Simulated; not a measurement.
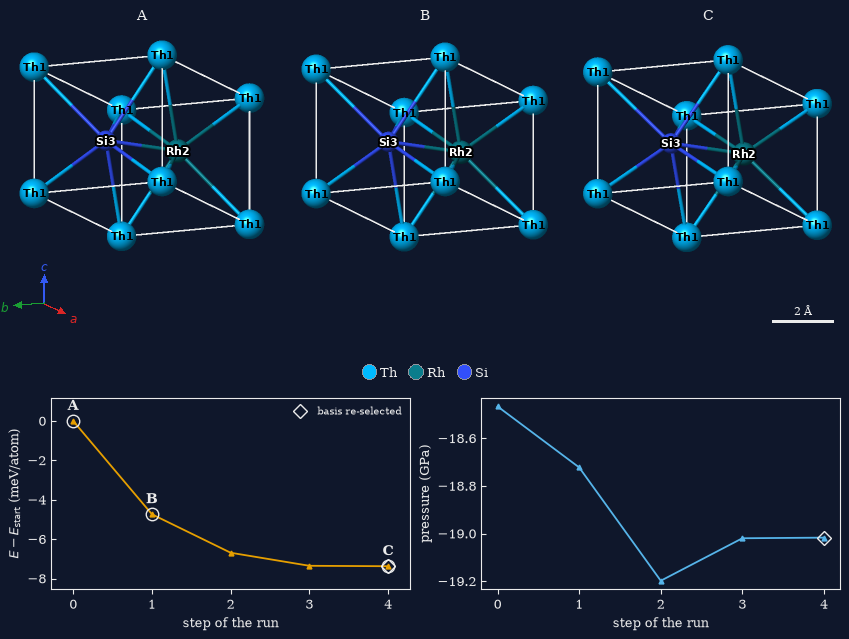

Frames of a relaxation of solid ThSiRh (built on the BaPtSb type) (coarse preliminary run), marked on the history of the run. A ball-and-stick model of the cell of the calculation, seen from a free direction.

Computed with DFT PBEsol, scalar-relativistic, plane waves, PAW.

Input file:
```yaml
crystal:
  lattice:
    - [4.3141356209, 0.0, 0.0]
    - [-2.1570678104, 3.736151043, 0.0]
    - [0.0, 0.0, 4.6461385606]
  atoms:
    - { symbol: Th, position: [0.0, 0.0, 0.0] }
    - { symbol: Rh, position: [0.6666666667, 0.3333333333, 0.5] }
    - { symbol: Si, position: [0.3333333333, 0.6666666667, 0.5] }
basis:
  ecutwfc: 420
  ecutrho_ratio: 4
kpoints:
  mp_grid: { grid: [6, 6, 4] }
hamiltonian:
  xc: pbesol
scf:
  occupations: { method: gaussian, width: 0.05 }
output:
  forces: true
  stress: true
  eigenvalues: true
relax:
  f_tol: 0.04
  max_steps: 40
  cell: { stress_tol: 0.4, fix: [volume] }
```

Run as
```bash
dft run input.yaml --threads 4 --pin off --max-ram 4096MiB --backend cpu --events-out ev --progress --plain --runs-dir out
```

Q: Describe the path.

A: The atoms keep their places relative to the cell (all moves are under 0.005 Å). The drawn cell changes at constant volume: a = b 4.314 → 4.396 Å (+1.9 %), c 4.646 → 4.474 Å (−3.7 %). Near-neighbour distances that change, for instance: Rh2–Si3 2.491 → 2.538 Å, Th1–Rh2 3.406 → 3.383 Å, Th1–Si3 3.406 → 3.383 Å. The space group stays P-6m2 (No. 187). After 3 accepted moves (4 points after the start) the energy has fallen by 7.4 meV per atom. All forces vanish by symmetry, so only the cell relaxes. The pressure goes from −18.47 to −19.02 GPa. At 1 point the geometry stayed and the basis and grid were re-selected for the new cell (energy shift of less than 0.05 meV per atom at most each time). Cost: 6.1 s on 4 threads of Arm Neoverse V2, with other jobs on the host, peak memory 0.39 GiB. From step 0 to 1: energy −4.7 meV per atom. From step 1 to 4: energy −2.6 meV per atom.

```csv
step,"E − E(0), meV/atom","pressure, GPa",note
0,0.00,-18.47,
1,-4.74,-18.72,
2,-6.69,-19.20,
3,-7.35,-19.02,
4,-7.37,-19.02,"same geometry, new basis"
```
